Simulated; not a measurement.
# AgPd2: one candidate structure, part 2 of 3

Aim: relax AgPd2 from this start, MoSi2 (C11b) type (I4/mmm, No. 139), and see where it ends.

DFT PBE, scalar-relativistic, plane waves, PAW. The steps go on from the part before.

### 3 Coarse relaxation

input.yaml

```yaml
crystal:
  lattice:
    - [-1.6777508674, 1.6777508674, 4.1157325966]
    - [1.6777508674, -1.6777508674, 4.1157325966]
    - [1.6777508674, 1.6777508674, -4.1157325966]
  atoms:
    - { symbol: Ag, position: [0.0, 0.0, 0.0] }
    - { symbol: Pd, position: [0.665, 0.665, 0.0] }
    - { symbol: Pd, position: [0.335, 0.335, 0.0] }
basis:
  ecutwfc: 420
kpoints:
  mp_grid: { grid: [8, 8, 8] }
hamiltonian:
  xc: pbe
scf:
  occupations: { method: gaussian, width: 0.1 }
  lower_state_search: "off"
output:
  forces: true
  stress: true
  eigenvalues: true
relax:
  adjacent_minimum: "off"
  f_tol: 0.04
  max_steps: 70
  cell: { stress_tol: 0.4 }
```

Command:

```console
$ dft run input.yaml --threads 1 --pin off --max-ram 2560MiB --backend cpu --events-out ev --progress --plain --runs-dir out
```

What it wrote:

```text
Warning: RAYON_NUM_THREADS=1 ignored (pool sized by the plan → 1); use --threads N
basis.fft_grid_basis auto: the FFT boxes are laid along the combinations [[1, 0, 1], [0, 1, 1], [0, 0, 1]] of the cell's own vectors, 3.356, 3.356 and 4.751 Å long. The dense box has 24×24×32 points. Along the cell's own vectors, as sized, it would have 32×32×32, 1.78 times as many. Of the 16 symmetry operations that the crystal satisfies within crystal.symmetry.tolerance (time reversal apart; of a slab, those that keep its plane) the dense box along the cell's own vectors carries 16, and the one as laid loses 12 of those. basis.fft_grid_basis: typed keeps the cell's own vectors: state it where this run's energies or levels are differenced outside the engine with another run's, or held beside a run that keeps those vectors.
Engine: dft, x86_64-unknown-linux-gnu
Pseudopotentials: kind: paw
Pseudopotential: Ag, paw, valence charge 19, recommended cutoff 420 eV (normal), Ag.paw
Pseudopotential: Pd, paw, valence charge 18, recommended cutoff 420 eV (normal), Pd.paw
Functional definition: PBE
  parameter kappa = 0.804
  parameter beta = 0.06672455060314922
  exchange = pbe_x(kappa = kappa, mu = beta*pi^2/3)
  correlation = pbe_c(beta = beta)
Crystal: 3 atoms, lattice volume = 46.341 Å³
Basis set: ecut = 420 eV, 897 PW (Γ), FFT grids on a1+a3, a2+a3, a3, exchange–correlation on 48×48×64 points (8 copies of the dense FFT grid, shifted against one another)
Bands: 33, of which v1, the nominal top of the filled ones, is band 28 counted from 1 (27 counted from 0)
Symmetry: 16 space group operations
Space group: I4/mmm (ITA 139), of the structure as read, at distance tolerance 3.6e-5 Å
k-points: 59 of 512
Non-local potential: Ag, projectors of the file, l = 0: 3, l = 1: 2, l = 2: 2, l = 3: 1
Non-local potential: Pd, projectors of the file, l = 0: 2, l = 1: 2, l = 2: 2, l = 3: 1
PAW form: soft (Blöchl's): semilocal exchange-correlation on the pseudo side does not see the compensation charge
PAW one-centre angular grid: Ag, 590 points (default); XC on 64 Gauss nodes
PAW one-centre angular grid: Pd, 590 points (default); XC on 64 Gauss nodes
Initial density: superposition of atomic densities (neutral atoms: chi_scale 0, normalization atom), corrected by the library's trained network
Initial wavefunctions: pseudopotential atomic-orbital guess
Functional: x = pbe(κ = 0.804, μ = 0.2195149727645171), c = pbe(β = 0.06672455060314922)
SCF iter   1: F=—  HF=-21536.029940 eV  |F-HF|=—  |Δ(HF+E_count)|=         —  Δρ=4.97e-3  dr2=8.16e-3  ethr=1.77e-3  ⟨swp⟩=5.3  Hψ=7213  notcnv=0
preconditioner: auto → Kerker (q_TF=auto, 2.807 Å⁻¹)  [metal: Δε(μ)=0.003 eV  Ē_g=9.541 eV  σ=0.100 eV  W_gap=0.02  n_scr=14 (ndim 8)  ℏωp=30.4 eV  f_vac=0.000  D(μ)=4.34/eV (n_scr^D=52)]
SCF iter   2: F=—  HF=-21536.029888 eV  |F-HF|=—  |Δ(HF+E_count)|=   5.22e-5  Δρ=2.21e-3  dr2=1.72e-3  ethr=1.48e-5  ⟨swp⟩=1.6  Hψ=2717  notcnv=0
SCF iter   3: F=—  HF=-21536.029727 eV  |F-HF|=—  |Δ(HF+E_count)|=   1.61e-4  Δρ=4.73e-4  dr2=9.32e-5  ethr=3.13e-6  ⟨swp⟩=2.4  Hψ=2722  notcnv=0
SCF iter   4: F=—  HF=-21536.029718 eV  |F-HF|=—  |Δ(HF+E_count)|=   8.77e-6  Δρ=1.08e-4  dr2=4.57e-6  ethr=1.69e-7  ⟨swp⟩=2.4  Hψ=2704  notcnv=0
SCF iter   5: F=—  HF=-21536.029718 eV  |F-HF|=—  |Δ(HF+E_count)|=   2.85e-7  Δρ=3.27e-5  dr2=3.49e-7  ethr=8.30e-9  ⟨swp⟩=2.4  Hψ=3140  notcnv=0
SCF iter   6: F=-21536.029718 eV  HF=-21536.029718 eV  |F-HF|=2.86e-8  |Δ(HF+E_count)|=   6.36e-8  Δρ=9.82e-6  dr2=4.72e-8  ethr=1.82e-10  ⟨swp⟩=6.8  Hψ=7166  notcnv=0
SCF 1 converged in 6 iterations: F = -21536.029718 eV  dr2 = 4.72e-8
relax step   1: F+E_penalty+E_count = -21536.02971818 eV  Δ(F+E_penalty+E_count) = +0.000e0 eV  max|allowed force component| = 4.001e-1 eV/Å  Δτ_max = 0.0000 Å  P = +8.980 GPa  Ω = 46.341 Å³  (6 SCF iters, dr2 threshold 1.00e-7 eV, accepted)
Crystal: 3 atoms, lattice volume = 50.390 Å³
Basis set: ecut = 420 eV, 983 PW (Γ), FFT grids on a1+a3, a2+a3, a3, exchange–correlation on 48×48×64 points (8 copies of the dense FFT grid, shifted against one another)
Initial density: handed on by an earlier stage of this run
Initial wavefunctions: those handed on with the density
iter 1 solved again at ethr=1.28e-4 eV; its pass at ethr=3.10e-3 eV (dr2=7.03e-2 eV) is discarded
SCF iter   1: F=—  HF=-21536.136392 eV  |F-HF|=—  |Δ(HF+E_count)|=         —  Δρ=1.10e-2  dr2=7.09e-2  ethr=1.28e-4  ⟨swp⟩=1.0  Hψ=8778  notcnv=0
preconditioner: auto → Kerker (q_TF=auto, 2.768 Å⁻¹)  [metal: Δε(μ)=0.007 eV  Ē_g=8.905 eV  σ=0.100 eV  W_gap=0.04  n_scr=14 (ndim 8)  ℏωp=29.1 eV  f_vac=0.000  D(μ)=4.04/eV (n_scr^D=36)]
SCF iter   2: F=—  HF=-21536.125664 eV  |F-HF|=—  |Δ(HF+E_count)|=   1.07e-2  Δρ=5.98e-3  dr2=2.11e-2  ethr=1.28e-4  ⟨swp⟩=1.0  Hψ=1947  notcnv=0
SCF iter   3: F=—  HF=-21536.121715 eV  |F-HF|=—  |Δ(HF+E_count)|=   3.95e-3  Δρ=1.13e-3  dr2=9.27e-4  ethr=3.84e-5  ⟨swp⟩=2.2  Hψ=2701  notcnv=0
SCF iter   4: F=—  HF=-21536.121636 eV  |F-HF|=—  |Δ(HF+E_count)|=   7.94e-5  Δρ=2.79e-4  dr2=6.54e-5  ethr=1.68e-6  ⟨swp⟩=1.5  Hψ=2203  notcnv=0
SCF iter   5: F=—  HF=-21536.121633 eV  |F-HF|=—  |Δ(HF+E_count)|=   2.41e-6  Δρ=8.10e-5  dr2=3.97e-6  ethr=1.19e-7  ⟨swp⟩=2.4  Hψ=2658  notcnv=0
SCF iter   6: F=-21536.121633 eV  HF=-21536.121633 eV  |F-HF|=6.91e-8  |Δ(HF+E_count)|=   3.22e-7  Δρ=2.28e-5  dr2=2.76e-7  ethr=5.45e-10  ⟨swp⟩=2.6  Hψ=7344  notcnv=0
SCF 2 converged in 6 iterations: F = -21536.121633 eV  dr2 = 2.76e-7
relax step   2: F+E_penalty+E_count = -21536.12163305 eV  Δ(F+E_penalty+E_count) = -9.191e-2 eV  max|allowed force component| = 9.523e-2 eV/Å  Δτ_max = 0.0257 Å  P = -3.591 GPa  Ω = 50.390 Å³  energy of the carried Pulay correction = -1.675e-3 eV  (6 SCF iters, dr2 threshold 3.00e-7 eV, accepted)
Crystal: 3 atoms, lattice volume = 49.061 Å³
Basis set: ecut = 420 eV, 971 PW (Γ), FFT grids on a1+a3, a2+a3, a3, exchange–correlation on 48×48×64 points (8 copies of the dense FFT grid, shifted against one another)
iter 1 solved again at ethr=2.15e-5 eV; its pass at ethr=3.10e-3 eV (dr2=1.18e-2 eV) is discarded
SCF iter   1: F=—  HF=-21536.153429 eV  |F-HF|=—  |Δ(HF+E_count)|=         —  Δρ=4.61e-3  dr2=1.18e-2  ethr=2.15e-5  ⟨swp⟩=1.0  Hψ=9787  notcnv=0
preconditioner: auto → Kerker (q_TF=auto, 2.781 Å⁻¹)  [metal: Δε(μ)=0.015 eV  Ē_g=9.013 eV  σ=0.100 eV  W_gap=0.08  n_scr=14 (ndim 8)  ℏωp=29.5 eV  f_vac=0.000  D(μ)=4.40/eV (n_scr^D=52)]
SCF iter   2: F=—  HF=-21536.151625 eV  |F-HF|=—  |Δ(HF+E_count)|=   1.80e-3  Δρ=2.40e-3  dr2=3.57e-3  ethr=2.14e-5  ⟨swp⟩=1.0  Hψ=1947  notcnv=0
SCF iter   3: F=—  HF=-21536.150916 eV  |F-HF|=—  |Δ(HF+E_count)|=   7.09e-4  Δρ=4.46e-4  dr2=1.57e-4  ethr=6.49e-6  ⟨swp⟩=2.5  Hψ=2637  notcnv=0
SCF iter   4: F=—  HF=-21536.150889 eV  |F-HF|=—  |Δ(HF+E_count)|=   2.74e-5  Δρ=1.26e-4  dr2=8.63e-6  ethr=2.86e-7  ⟨swp⟩=2.3  Hψ=2586  notcnv=0
SCF iter   5: F=—  HF=-21536.150888 eV  |F-HF|=—  |Δ(HF+E_count)|=   6.25e-7  Δρ=4.12e-5  dr2=1.04e-6  ethr=1.57e-8  ⟨swp⟩=2.4  Hψ=3186  notcnv=0
SCF iter   6: F=-21536.150888 eV  HF=-21536.150888 eV  |F-HF|=6.99e-8  |Δ(HF+E_count)|=   1.24e-7  Δρ=1.22e-5  dr2=1.16e-7  ethr=5.45e-10  ⟨swp⟩=5.0  Hψ=7163  notcnv=0
SCF 3 converged in 6 iterations: F = -21536.150888 eV  dr2 = 1.16e-7
relax step   3: F+E_penalty+E_count = -21536.15088816 eV  Δ(F+E_penalty+E_count) = -2.926e-2 eV  max|allowed force component| = 2.995e-2 eV/Å  Δτ_max = 0.0133 Å  P = -0.502 GPa  Ω = 49.061 Å³  energy of the carried Pulay correction = -1.141e-3 eV  (6 SCF iters, dr2 threshold 3.00e-7 eV, accepted)
Crystal: 3 atoms, lattice volume = 48.596 Å³
iter 1 solved again at ethr=4.60e-6 eV; its pass at ethr=3.10e-3 eV (dr2=2.53e-3 eV) is discarded
SCF iter   1: F=—  HF=-21536.158142 eV  |F-HF|=—  |Δ(HF+E_count)|=         —  Δρ=2.24e-3  dr2=1.85e-3  ethr=4.60e-6  ⟨swp⟩=1.3  Hψ=8610  notcnv=0
preconditioner: auto → Kerker (q_TF=auto, 2.785 Å⁻¹)  [metal: Δε(μ)=0.018 eV  Ē_g=9.133 eV  σ=0.100 eV  W_gap=0.10  n_scr=14 (ndim 8)  ℏωp=29.7 eV  f_vac=0.000  D(μ)=4.20/eV (n_scr^D=44)]
SCF iter   2: F=—  HF=-21536.157829 eV  |F-HF|=—  |Δ(HF+E_count)|=   3.13e-4  Δρ=1.19e-3  dr2=5.73e-4  ethr=3.36e-6  ⟨swp⟩=1.0  Hψ=1947  notcnv=0
SCF iter   3: F=—  HF=-21536.157715 eV  |F-HF|=—  |Δ(HF+E_count)|=   1.14e-4  Δρ=2.11e-4  dr2=2.50e-5  ethr=1.04e-6  ⟨swp⟩=2.7  Hψ=3180  notcnv=0
SCF iter   4: F=—  HF=-21536.157712 eV  |F-HF|=—  |Δ(HF+E_count)|=   3.13e-6  Δρ=5.84e-5  dr2=1.97e-6  ethr=4.55e-8  ⟨swp⟩=2.2  Hψ=2724  notcnv=0
iter 5 did not close the SCF: its close was put off for the readings that it lacked (scf_convergence_deferred on its scf_iter line)
SCF iter   5: F=-21536.157712 eV  HF=-21536.157712 eV  |F-HF|=1.30e-7  |Δ(HF+E_count)|=   1.49e-7  Δρ=2.00e-5  dr2=2.66e-7  ethr=3.59e-9  ⟨swp⟩=2.3  Hψ=3263  notcnv=0
SCF iter   6: F=-21536.157712 eV  HF=-21536.157712 eV  |F-HF|=2.04e-8  |Δ(HF+E_count)|=   3.27e-8  Δρ=6.05e-6  dr2=2.96e-8  ethr=4.84e-10  ⟨swp⟩=2.1  Hψ=7129  notcnv=0
SCF 4 converged in 6 iterations: F = -21536.157712 eV  dr2 = 2.96e-8
relax step   4: F+E_penalty+E_count = -21536.15771183 eV  Δ(F+E_penalty+E_count) = -6.824e-3 eV  max|allowed force component| = 5.387e-2 eV/Å  Δτ_max = 0.0034 Å  P = +0.612 GPa  Ω = 48.596 Å³  energy of the carried Pulay correction = -9.503e-4 eV  (6 SCF iters, dr2 threshold 3.00e-7 eV, accepted)
Crystal: 3 atoms, lattice volume = 48.781 Å³
iter 1 solved again at ethr=3.05e-6 eV; its pass at ethr=3.10e-3 eV (dr2=1.68e-3 eV) is discarded
SCF iter   1: F=—  HF=-21536.162003 eV  |F-HF|=—  |Δ(HF+E_count)|=         —  Δρ=2.60e-3  dr2=1.63e-3  ethr=3.05e-6  ⟨swp⟩=1.3  Hψ=9844  notcnv=0
preconditioner: auto → Kerker (q_TF=auto, 2.783 Å⁻¹)  [metal: Δε(μ)=0.016 eV  Ē_g=9.070 eV  σ=0.100 eV  W_gap=0.09  n_scr=14 (ndim 8)  ℏωp=29.6 eV  f_vac=0.000  D(μ)=4.02/eV (n_scr^D=36)]
SCF iter   2: F=—  HF=-21536.161725 eV  |F-HF|=—  |Δ(HF+E_count)|=   2.79e-4  Δρ=1.40e-3  dr2=4.75e-4  ethr=2.96e-6  ⟨swp⟩=1.0  Hψ=1947  notcnv=0
SCF iter   3: F=—  HF=-21536.161638 eV  |F-HF|=—  |Δ(HF+E_count)|=   8.70e-5  Δρ=1.99e-4  dr2=9.50e-6  ethr=8.64e-7  ⟨swp⟩=2.4  Hψ=3067  notcnv=0
SCF iter   4: F=—  HF=-21536.161643 eV  |F-HF|=—  |Δ(HF+E_count)|=   5.07e-6  Δρ=3.66e-5  dr2=4.24e-7  ethr=1.73e-8  ⟨swp⟩=2.3  Hψ=2979  notcnv=0
iter 5 did not close the SCF: its close was put off for the readings that it lacked (scf_convergence_deferred on its scf_iter line)
SCF iter   5: F=-21536.161643 eV  HF=-21536.161643 eV  |F-HF|=6.08e-8  |Δ(HF+E_count)|=   1.30e-9  Δρ=1.11e-5  dr2=9.75e-8  ethr=7.72e-10  ⟨swp⟩=2.9  Hψ=3617  notcnv=0
SCF iter   6: F=-21536.161643 eV  HF=-21536.161643 eV  |F-HF|=1.35e-9  |Δ(HF+E_count)|=   9.84e-9  Δρ=3.07e-6  dr2=4.43e-9  ethr=1.77e-10  ⟨swp⟩=1.9  Hψ=5336  notcnv=0
SCF 5 converged in 6 iterations: F = -21536.161643 eV  dr2 = 4.43e-9
relax step   5: F+E_penalty+E_count = -21536.16164279 eV  Δ(F+E_penalty+E_count) = -3.931e-3 eV  max|allowed force component| = 1.784e-2 eV/Å  Δτ_max = 0.0009 Å  P = -0.118 GPa  Ω = 48.781 Å³  energy of the carried Pulay correction = -1.026e-3 eV  (6 SCF iters, dr2 threshold 3.00e-7 eV, accepted)
Basis set: ecut = 420 eV, 971 PW (Γ), FFT grids on a1+a3, a2+a3, a3, exchange–correlation on 48×48×72 points (8 copies of the dense FFT grid, shifted against one another)
Initial wavefunctions: pseudopotential atomic-orbital guess (no wavefunctions were taken with the density)
iter 1 solved again at ethr=1.05e-8 eV; its pass at ethr=3.10e-3 eV (dr2=5.76e-6 eV) is discarded
SCF iter   1: F=—  HF=-21536.163063 eV  |F-HF|=—  |Δ(HF+E_count)|=         —  Δρ=4.12e-4  dr2=3.84e-6  ethr=1.05e-8  ⟨swp⟩=3.6  Hψ=11933  notcnv=0
preconditioner: auto → Kerker (q_TF=auto, 2.783 Å⁻¹)  [metal: Δε(μ)=0.021 eV  Ē_g=9.068 eV  σ=0.100 eV  W_gap=0.12  n_scr=14 (ndim 8)  ℏωp=29.6 eV  f_vac=0.000  D(μ)=4.03/eV (n_scr^D=36)]
SCF iter   2: F=—  HF=-21536.163204 eV  |F-HF|=—  |Δ(HF+E_count)|=   1.41e-4  Δρ=2.10e-4  dr2=9.52e-7  ethr=6.98e-9  ⟨swp⟩=2.0  Hψ=2848  notcnv=0
SCF iter   3: F=—  HF=-21536.163254 eV  |F-HF|=—  |Δ(HF+E_count)|=   4.96e-5  Δρ=1.84e-5  dr2=1.90e-8  ethr=1.73e-9  ⟨swp⟩=2.1  Hψ=2722  notcnv=0
iter 4 did not close the SCF: its close was put off for the readings that it lacked (scf_convergence_deferred on its scf_iter line)
SCF iter   4: F=-21536.163254 eV  HF=-21536.163254 eV  |F-HF|=1.63e-9  |Δ(HF+E_count)|=   2.88e-7  Δρ=2.31e-6  dr2=1.42e-9  ethr=3.45e-11  ⟨swp⟩=2.1  Hψ=2756  notcnv=0
iter 5 did not close the SCF: its close was put off for the readings that it lacked (scf_convergence_deferred on its scf_iter line)
SCF iter   5: F=-21536.163254 eV  HF=-21536.163254 eV  |F-HF|=3.64e-12  |Δ(HF+E_count)|=   2.00e-9  Δρ=3.26e-7  dr2=4.38e-11  ethr=2.59e-12  ⟨swp⟩=2.5  Hψ=2829  notcnv=0
SCF iter   6: F=-21536.163254 eV  HF=-21536.163254 eV  |F-HF|=3.64e-12  |Δ(HF+E_count)|=  1.46e-11  Δρ=6.82e-8  dr2=1.99e-12  ethr=1.00e-12  ⟨swp⟩=2.0  Hψ=4872  notcnv=0
SCF 6 converged in 6 iterations: F = -21536.163254 eV  dr2 = 1.99e-12
relax step   6: F+E_penalty+E_count = -21536.16325415 eV  Δ(F+E_penalty+E_count) = -1.611e-3 eV  max|allowed force component| = 1.781e-2 eV/Å  Δτ_max = 0.0000 Å  P = -0.047 GPa  Ω = 48.781 Å³  stress off target by 1.95e-1 GPa  SCF on the basis re-selected at this cell (its energy is not comparable with the rows above)  (6 SCF iters)
basis re-selected at this cell: Δ(F+E_penalty+E_count) = -1.611e-3 eV, ΔP = +0.071 GPa vs the last step (what re-selecting the basis moved, of the pressure what is left beyond the Pulay correction that the steps carried, after the strain that the cell walked since its last selection, with what the two solves' SCF thresholds leave and, on support functions, any second-order correction that the steps lacked; it is no measure of the basis error at this ecutwfc). The dense FFT grid was sized anew with the basis: this SCF ran on 24×24×36 points, the steps before it on 24×24×32, so part of this shift can come from that change (see relax.cell in the input reference). This SCF's stress stands 1.95e-1 GPa from its target on what of the cell is left free (relax.cell.stress_tol is 4.00e-1 GPa) and its largest allowed force component is 1.78e-2 eV/Å (relax.f_tol is 4.00e-2 eV/Å): within both
SCF converged after 6 iterations
Free energy (F): -21536.163254 eV
Harris-Foulkes:  -21536.163254 eV  (|F-HF|=3.64e-12)
Internal energy: -21536.143117 eV  (E = F + TS)
E sigma→0 (E₀):  -21536.153186 eV
Entropy (-TS):   -0.020137 eV (-6.712 meV/atom)
Fermi energy:    17.418075 eV
--- Per-component energies (eV) ---
  E_band       = -560.215972
  E_kinetic    = 1554.862018
  E_local      = -5907.182481  (includes V_loc(G=0)·N_el)
  E_nonlocal   = 515.744255
  E_hartree    = 2502.505120
  E_xc         = -521.456741
  E_vxc        = -657.084759  (∫ρ·V_xc dr)
  E_paw        = -11403.348582  (= ΣΔE_a)
  E_vpaw       = -1071.565979  (= ΣTr[D̂ρ^β])
  E_aug_tail   = 0.000761  (compensation charges beyond the density's cutoff)
  E_ewald      = -8277.267467
  E_smearing   = -0.020137  (= −TS)
  E_closure    = 0.000000  (closes the sum)
  Σ components = -21536.163254   (vs F -21536.163254, Δ=0.00e0)
--- Forces (eV/Å), atoms counted from 1 ---
  atom   1  Ag     0.00000000     0.00000000     0.00000000
  atom   2  Pd     0.00000000     0.00000000    -0.01780515
  atom   3  Pd    -0.00000000     0.00000000     0.01780515
  max |Σ_I F_I| component: 3.47e-18 eV/Å
--- Stress (GPa, compression-positive) ---
       -0.168080      -0.000000       0.000000
       -0.000000      -0.168080       0.000000
        0.000000       0.000000       0.195203
  P = ⅓ Tr σ = -0.0470 GPa (-0.470 kbar)
--- Band table (eV; the first three rows and the last of 59) ---
  k-point 0: bands = ["-73.8210", "-66.1513", "-66.1103", "-37.3053", "-37.2864", "-37.2864", "-31.9364", "-31.9292", "-31.9292", "-31.8064", "-31.7937", "-31.7937", "10.7310", "12.7870", "12.9981", "13.6667", "13.8341", "13.8536", "13.8536", "14.0339", "15.5942", "15.5942", "15.7747", "15.8622", "16.0201", "16.0201", "16.5329", "17.0967", "21.5315", "21.6023", "29.0890", "29.0890", "29.1546"]
  k-point 1: bands = ["-73.8208", "-66.1481", "-66.1128", "-37.3050", "-37.2887", "-37.2885", "-31.9412", "-31.9360", "-31.9228", "-31.8087", "-31.7992", "-31.7941", "11.2234", "12.9204", "13.1270", "13.4948", "13.5247", "13.6256", "14.2438", "14.4286", "14.8347", "15.4432", "15.6690", "15.6939", "15.9525", "16.6105", "16.7673", "17.3272", "22.0894", "22.1173", "26.8627", "27.2248", "27.4570"]
  k-point 2: bands = ["-73.8202", "-66.1404", "-66.1188", "-37.3040", "-37.2942", "-37.2939", "-31.9554", "-31.9523", "-31.9023", "-31.8416", "-31.7950", "-31.7873", "12.2181", "13.0015", "13.3311", "13.3539", "13.3551", "13.5251", "14.5148", "14.5640", "14.8528", "15.6356", "15.7513", "15.7618", "16.0089", "16.7222", "16.7517", "17.2351", "23.4470", "23.5564", "25.0087", "25.3009", "25.4671"]
  k-point 58: bands = ["-73.8210", "-66.1492", "-66.1124", "-37.3044", "-37.2865", "-37.2865", "-31.9311", "-31.9311", "-31.9009", "-31.8436", "-31.7916", "-31.7916", "12.2424", "12.3219", "12.6627", "12.8133", "13.6461", "13.6461", "13.9088", "14.8098", "15.1337", "15.1337", "15.2719", "16.0513", "16.1376", "17.1828", "17.1828", "17.3105", "17.4501", "25.0355", "25.0355", "28.1405", "31.9872"]
--- Relaxed structure (5 steps of the walk, 5 accepted, 1 SCFs on fresh bases) ---
  F+E_penalty+E_count = -21536.16325415 eV   max|allowed force component| = 1.781e-2 eV/Å   (the final SCF, on the basis selected at the relaxed cell)
  cell:  # Å, volume = 48.7809 Å³
    - [-1.649815545447712, 1.649815545447712, 4.480424131730061]
    - [1.649815545447712, -1.649815545447712, 4.480424131730061]
    - [1.649815545447712, 1.649815545447712, -4.480424131730061]
  atoms:
    - { symbol: Ag, position: [7.850085812328438e-35, -1.2449580171194448e-32, -1.2300887801626338e-32] }
    - { symbol: Pd, position: [0.6700356130634922, 0.6700356130634922, 7.081218970760844e-33] }
    - { symbol: Pd, position: [0.32996438693650787, 0.32996438693650787, 6.497719396144701e-33] }
```

Run time: 13 s. Hardware: 1 thread of Intel Xeon 6975P-C (Granite Rapids), shared host; peak memory 0.42 GiB.

Step by step:

```
step  energy from step 1 (eV/cell)  largest force component (eV/Å)  pressure (GPa)  volume (Å³)
   1                        0.0000                          0.4001            8.98        46.34
   2                       -0.0919                          0.0952           -3.59        50.39
   3                       -0.1212                          0.0300           -0.50        49.06
   4                       -0.1280                          0.0539            0.61        48.60
   5                       -0.1319                          0.0178           -0.12        48.78
   6                       -0.1335                          0.0178           -0.05        48.78
```

Step 1 is the start. Step 6 repeats the geometry before it on a plane-wave basis chosen anew for that cell, so its energy need not be comparable with the rows above.

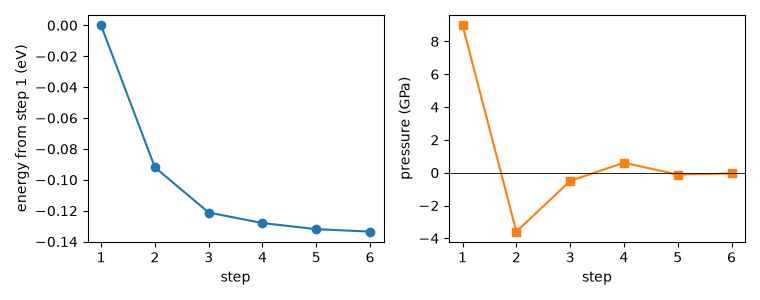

Energy and pressure along the relaxation.

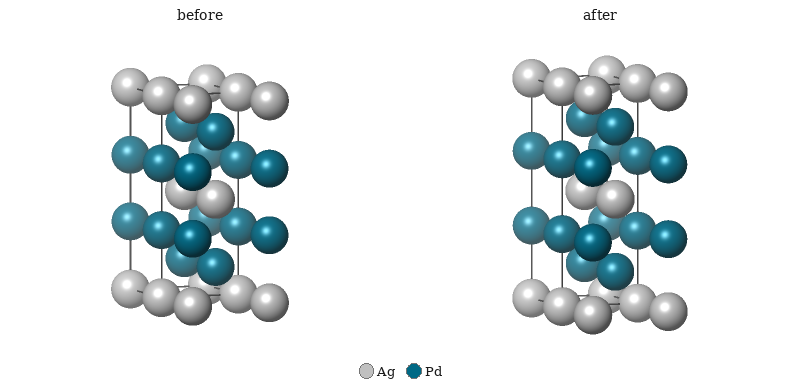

The structure before (left) and after (right) the relaxation, drawn at the same scale.

Lengths and angles in the start's conventional setting:

|  | before | after | change |
| --- | --- | --- | --- |
| a (Å) | 3.356 | 3.300 | -1.7 % |
| b (Å) | 3.356 | 3.300 | -1.7 % |
| c (Å) | 8.231 | 8.961 | +8.9 % |
| volume (Å³/atom) | 15.45 | 16.26 | +5.3 % |
| shortest distance (Å) | 2.716 | 2.738 | +0.8 % |
| space group (0.01 Å) | I4/mmm | I4/mmm | same |

Forces and stress were held to the start's 16 operations: a distortion of lower symmetry was not tested.

[end of part 2 of 3]
